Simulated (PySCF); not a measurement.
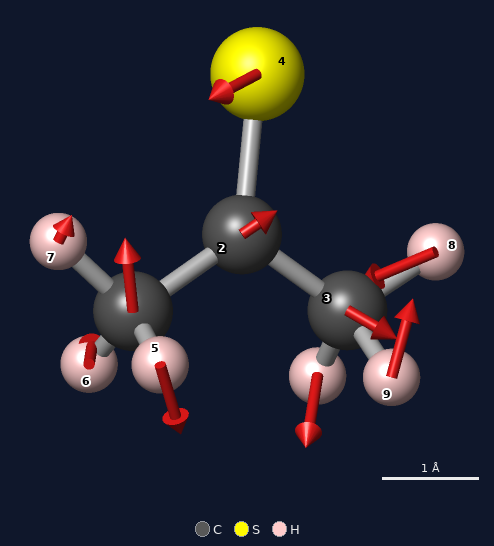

This is a relaxation of C₃H₆S. The starting structure is drawn; red arrows show the displacements, 10 times their true length. The two geometries are superimposed by the best rigid fit.

A ball-and-stick model, seen at a tilt.

The start comes from MMFF94s. Its atoms were then displaced at random by about 0.03 Å.

The calculation used PySCF, PBE0-D3(BJ)/def2-SVP geometry optimisation, gas phase. 

### What happened in the run?

The largest move after the best rigid fit is that of an H atom, 0.11 Å. By element the largest moves are H 0.11 Å, C 0.08 Å, S 0.08 Å. Among the contacts that change: C–H 1.005 → 1.104 Å, C–H 1.179 → 1.096 Å, C–S 1.686 → 1.627 Å, C–H 1.150 → 1.096 Å. Bond angles that change, for instance: H–C–H 102.3° → 109.6°, H–C–H 113.3° → 106.2°, C–C–S 128.6° → 122.4°. After 6 geometry steps the energy has fallen by 15.6 kcal/mol.

Time and hardware: the PBE0-D3(BJ)/def2-SVP geometry optimisation behind this (10 atoms in its input) took 16 s of wall time on one thread of Arm Neoverse V2, with a peak memory of 0.38 GiB. The host was shared with other jobs, which can slow a run.
